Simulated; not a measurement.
# A free layer of W2CS2, part 4 of 4

This session takes W2CS2 and sets out to relax the free sheet, then compute the sheet's bands, levels and charges.

DFT PBE+D3(BJ), scalar-relativistic, plane waves, PAW. The steps go on from the part before.

**5. Bands, density of states and charges of the sheet**

The input, input.yaml:

```yaml
crystal:
  lattice:
    - [3.0427075997, 0.0, 0.0]
    - [-1.5213537999, 2.6350620776, 0.0]
    - [0.0, 0.0, 35.9760530448]
  atoms:
    - { symbol: W, position: [0.3333333333, 0.6666666667, 0.5095817847] }
    - { symbol: W, position: [0.6666666667, 0.3333333333, 0.435491316] }
    - { symbol: C, position: [0.0, 0.0, 0.4725365503] }
    - { symbol: S, position: [0.0, 0.0, 0.5548322982] }
    - { symbol: S, position: [0.0, 0.0, 0.3902408024] }
  periodic: [true, true, false]
basis:
  ecutwfc: 420
kpoints:
  mp_grid: { grid: [15, 15, 1] }
  band_path:
    path:
      - [0, 0, 0]
      - [0.5, 0, 0]
      - [0.333333333333, 0.333333333333, 0]
      - [0, 0, 0]
    npoints: 16
hamiltonian:
  xc: pbe
  dispersion: d3bj
scf:
  occupations: { method: gaussian, width: 0.1 }
output:
  forces: true
  stress: true
  eigenvalues: true
  populations: true
  dos: { projected: true, de: 0.02, nscf_kmesh: { grid: [30, 30, 1] } }
  bader: true
```

Log:

```text
Warning: RAYON_NUM_THREADS=1 ignored (pool sized by the plan → 1); use --threads N
Engine: dft, aarch64-unknown-linux-gnu
Pseudopotentials: kind: paw
Pseudopotential: W, paw, valence charge 14, recommended cutoff 420 eV (normal), W.paw
Pseudopotential: C, paw, valence charge 4, recommended cutoff 420 eV (normal), C.paw
Pseudopotential: S, paw, valence charge 6, recommended cutoff 420 eV (normal), S.paw
Functional definition: PBE
  parameter kappa = 0.804
  parameter beta = 0.06672455060314922
  exchange = pbe_x(kappa = kappa, mu = beta*pi^2/3)
  correlation = pbe_c(beta = beta)
Crystal: 5 atoms, lattice volume = 288.446 Å³
Basis set: ecut = 420 eV, 5617 PW (Γ), exchange–correlation on 48×48×486 points (8 copies of the dense FFT grid, shifted against one another)
Bands: 27, of which v1, the nominal top of the filled ones, is band 22 counted from 1 (21 counted from 0)
Symmetry: 12 space group operations
Space group: P-3m1 (ITA 164), of the structure as read, at distance tolerance 6.6e-5 Å
k-points: 27 of 225
Non-local potential: W, projectors of the file, l = 0: 3, l = 1: 2, l = 2: 2, l = 3: 1
Non-local potential: C, projectors of the file, l = 0: 2, l = 1: 2, l = 2: 1
Non-local potential: S, projectors of the file, l = 0: 2, l = 1: 2, l = 2: 2
PAW form: soft (Blöchl's): semilocal exchange-correlation on the pseudo side does not see the compensation charge
PAW one-centre angular grid: W, 590 points (default); XC on 64 Gauss nodes
PAW one-centre angular grid: C, 110 points (default); XC on 64 Gauss nodes
PAW one-centre angular grid: S, 110 points (default); XC on 64 Gauss nodes
Initial density: superposition of atomic densities (neutral atoms: chi_scale 0, normalization atom), corrected by the library's trained network
Initial wavefunctions: pseudopotential atomic-orbital guess
Functional: x = pbe(κ = 0.804, μ = 0.2195149727645171), c = pbe(β = 0.06672455060314922)
SCF iter   1: F=—  HF=-22828.669613 eV  |F-HF|=—  |Δ(HF+E_count)|=         —  Δρ=4.57e-3  dr2=1.10e-1  ethr=1.77e-3  ⟨swp⟩=12.1  Hψ=5616  notcnv=0
preconditioner: auto → LDOS  [metal: Δε(μ)=0.079 eV  Ē_g=8.481 eV  σ=0.100 eV  W_gap=0.39  n_scr=22 (ndim 8)  ℏωp=11.6 eV  f_vac=0.731  D(μ)=1.72/eV (n_scr^D=10)  β→1.0]
SCF iter   2: F=—  HF=-22828.685269 eV  |F-HF|=—  |Δ(HF+E_count)|=   1.57e-2  Δρ=3.21e-3  dr2=1.70e-1  ethr=2.50e-4  ⟨swp⟩=3.3  Hψ=2058  notcnv=0  defer=21
SCF iter   3: F=—  HF=-22828.664014 eV  |F-HF|=—  |Δ(HF+E_count)|=   2.13e-2  Δρ=9.69e-4  dr2=1.43e-2  ethr=2.50e-4  ⟨swp⟩=3.8  Hψ=1675  notcnv=0  defer=21
SCF iter   4: F=—  HF=-22828.662777 eV  |F-HF|=—  |Δ(HF+E_count)|=   1.24e-3  Δρ=3.16e-4  dr2=4.77e-4  ethr=3.26e-5  ⟨swp⟩=3.1  Hψ=1381  notcnv=0  defer=21
SCF iter   5: F=—  HF=-22828.662746 eV  |F-HF|=—  |Δ(HF+E_count)|=   3.07e-5  Δρ=9.11e-5  dr2=2.17e-5  ethr=1.08e-6  ⟨swp⟩=3.5  Hψ=1673  notcnv=0  defer=21
SCF iter   6: F=—  HF=-22828.663019 eV  |F-HF|=—  |Δ(HF+E_count)|=   2.73e-4  Δρ=2.50e-5  dr2=1.21e-6  ethr=4.94e-8  ⟨swp⟩=3.4  Hψ=1710  notcnv=0  defer=21
SCF iter   7: F=—  HF=-22828.663022 eV  |F-HF|=—  |Δ(HF+E_count)|=   2.96e-6  Δρ=8.07e-6  dr2=1.01e-7  ethr=2.75e-9  ⟨swp⟩=3.6  Hψ=1688  notcnv=0  defer=21
SCF iter   8: F=-22828.663023 eV  HF=-22828.663023 eV  |F-HF|=2.43e-8  |Δ(HF+E_count)|=   5.73e-7  Δρ=1.91e-6  dr2=9.18e-9  ethr=2.27e-10  ⟨swp⟩=17.2  Hψ=5218  notcnv=0
SCF 1 converged in 8 iterations: F = -22828.663023 eV  dr2 = 9.18e-9
NSCF: frozen V_eff on 49 k-points
NSCF: frozen V_eff on 91 k-points
SCF converged after 8 iterations
Free energy (F): -22828.663023 eV
Harris-Foulkes:  -22828.663023 eV  (|F-HF|=2.43e-8)
Internal energy: -22828.654639 eV  (E = F + TS)
E sigma→0 (E₀):  -22828.658831 eV
Entropy (-TS):   -0.008384 eV (-1.677 meV/atom)
Fermi energy:    -5.104433 eV
--- Per-component energies (eV) ---
  E_band       = -1152.466200
  E_kinetic    = 1210.188850
  E_local      = -149438.306203  (includes V_loc(G=0)·N_el)
  E_nonlocal   = 83.491361
  E_hartree    = 73987.328165
  E_xc         = -779.093328
  E_vxc        = -716.009519  (∫ρ·V_xc dr)
  E_paw        = -18424.536355  (= ΣΔE_a)
  E_vpaw       = -266.479848  (= ΣTr[D̂ρ^β])
  E_aug_tail   = -0.000114  (compensation charges beyond the density's cutoff)
  E_ewald      = 70534.119994
  E_disp       = -1.847009  (pairwise vdW)
  E_smearing   = -0.008384  (= −TS)
  E_closure    = -0.000000  (closes the sum)
  Σ components = -22828.663023   (vs F -22828.663023, Δ=0.00e0)
--- Forces (eV/Å), atoms counted from 1 ---
  atom   1  W      0.00000000     0.00000000    -0.00091992
  atom   2  W     -0.00000000    -0.00000000     0.00091992
  atom   3  C      0.00000000    -0.00000000     0.00000000
  atom   4  S      0.00000000     0.00000000     0.00093899
  atom   5  S     -0.00000000    -0.00000000    -0.00093899
  max |Σ_I F_I| component: 4.63e-18 eV/Å
--- 2D stress c σ (N/m, compression-positive) ---
       -0.000310       0.000000       0.000000
        0.000000      -0.000310       0.000000
        0.000000       0.000000       0.000000
  P = ½ c Tr σ = -0.0003 N/m
--- Band table (eV; the first three rows and the last of 27) ---
  k-point 0: bands = ["-79.5621", "-79.5497", "-44.0384", "-43.8022", "-43.6020", "-43.6020", "-43.5822", "-43.5822", "-20.5975", "-20.0851", "-17.6251", "-13.2319", "-10.3718", "-9.2158", "-9.2158", "-7.8811", "-7.8811", "-7.7475", "-6.8065", "-6.8065", "-6.6669", "-5.2499", "-5.2499", "-3.4699", "-2.6862", "-2.6862", "-1.7444"]
  k-point 1: bands = ["-79.5607", "-79.5484", "-44.0325", "-43.8014", "-43.6247", "-43.6084", "-43.6049", "-43.5865", "-20.5085", "-20.0189", "-17.5966", "-13.1176", "-10.3627", "-9.4106", "-9.1572", "-8.2267", "-7.8374", "-7.6608", "-6.9994", "-6.9828", "-6.6055", "-5.4327", "-5.1701", "-3.3563", "-2.6804", "-2.6530", "-1.9336"]
  k-point 2: bands = ["-79.5565", "-79.5449", "-44.0156", "-43.8014", "-43.6868", "-43.6676", "-43.6260", "-43.5990", "-20.2511", "-19.8271", "-17.5167", "-12.7950", "-10.3401", "-9.9049", "-9.0252", "-8.7894", "-7.9748", "-7.7564", "-7.2939", "-7.2316", "-6.4836", "-5.9344", "-5.0285", "-3.1714", "-2.5979", "-2.5279", "-2.2918"]
  k-point 26: bands = ["-79.5203", "-79.5203", "-44.0111", "-43.9598", "-43.9598", "-43.9430", "-43.7881", "-43.7881", "-17.8457", "-17.8294", "-16.5340", "-12.0092", "-12.0092", "-10.8408", "-10.8408", "-10.4287", "-9.5005", "-9.5005", "-9.0263", "-8.2297", "-5.5833", "-5.5833", "-3.2336", "-3.2336", "-1.8613", "-1.8613", "-1.7819"]
--- Löwdin populations: 5 sites ---
  site symbol       q [e]
     0      W     13.3838
     1      W     13.3838
     2      C      4.7924
     3      S      6.0583
     4      S      6.0583
  spilling = 0.007354 (of n_electrons = 44.000000)
--- Bader charges: 5 sites ---
  site symbol  charge [e]  shift [e]
     0      W      1.4181     0.0044
     1      W      1.4181     0.0044
     2      C     -1.5417     0.0035
     3      S     -0.6473     0.0026
     4      S     -0.6473     0.0026
  estimated error of the sums over rays = 5.7e-4 e
```

It took 88 s on 1 thread of an Arm CPU, shared host; peak memory 0.74 GiB.

Read from this run: work function 5.10 eV.

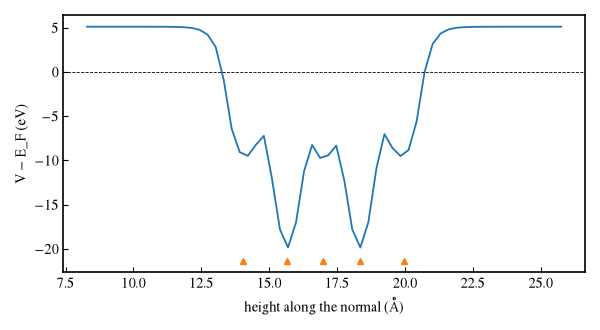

Plane-averaged electrostatic potential energy of an electron across the slab, counted from the Fermi level; triangles mark the atomic planes. The flat parts are the vacuum levels.

Site by site:

```
atom  Löwdin electrons  Bader charge (e)  Bader volume (Å³)
  W1             13.38             +1.42               12.1
  W2             13.38             +1.42               12.1
  C3              4.79             -1.54                9.6
  S4              6.06             -0.65               21.9
  S5              6.06             -0.65               21.9
```

The Löwdin counts miss 0.32 of the 44 electrons, which the atomic orbitals do not span, so they are no charges.

bands.tsv at the labelled points (eV, zero at the Fermi level; the bands nearest the Fermi level):

```tsv
point	band 19	band 20	band 21	band 22	band 23	band 24	band 25	band 26
Γ	-1.70	-1.70	-1.56	-0.15	-0.15	1.64	2.42	2.42
M	-2.59	-2.26	-1.49	-0.05	2.67	2.90	3.00	3.29
K	-3.92	-3.12	-0.48	-0.48	1.87	1.87	3.24	3.24
Γ	-1.70	-1.70	-1.56	-0.15	-0.15	1.64	2.42	2.42
```

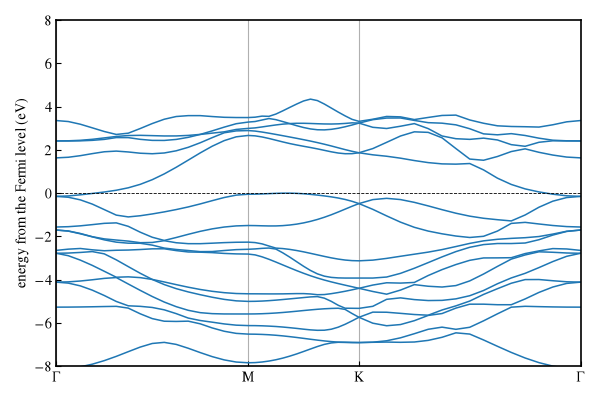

Bands along the path. Deeper bands lie below the window drawn.

Counts of states by energy window (eV from the Fermi level), total and by projection:

```csv
from,to,total,W 5d,C 2p,S 3p
-8,-7,1.16,0.37,0.31,0.27
-7,-6,2.77,0.94,0.58,1.00
-6,-5,3.38,1.15,0.66,1.26
-5,-4,3.92,1.64,0.69,1.32
-4,-3,2.24,0.80,0.27,1.04
-3,-2,4.68,1.55,0.35,2.54
-2,-1,2.13,1.08,0.25,0.70
-1,0,1.71,1.24,0.20,0.18
0,1,0.50,0.44,0.01,0.03
1,2,1.84,1.19,0.10,0.43
```

The solved bands begin to run out at 2.7 eV, so nothing above is shown.

Below -8 eV lie 22 or so more states.

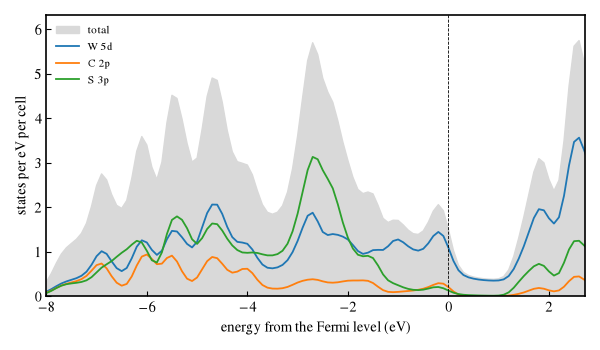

Total and projected density of states, smoothed over about 0.40 eV.

**6. Outcome**

What follows sums up all 4 parts.

| quantity | value |
| --- | --- |
| sheet: relaxed cell | a = 3.043 Å, b = 3.043 Å, c = 35.976 Å, α = 90.00°, β = 90.00°, γ = 120.00° |
| sheet: space group (0.01 Å) | P-3m1 (No. 164) |
| work function | 5.10 eV |
| gap | none (metal or semimetal) |
| Bader charges | W +1.42, C -1.54, S -0.65 e |

**Reading.** It comes out a metal or semimetal. Of the projected weight within 0.25 eV of the Fermi level, the largest part is W 5d (76 %). Charge transfer between the atoms is strong (Bader charges up to 1.5 e). These runs have no spin-orbit coupling; with W it would split and shift bands.
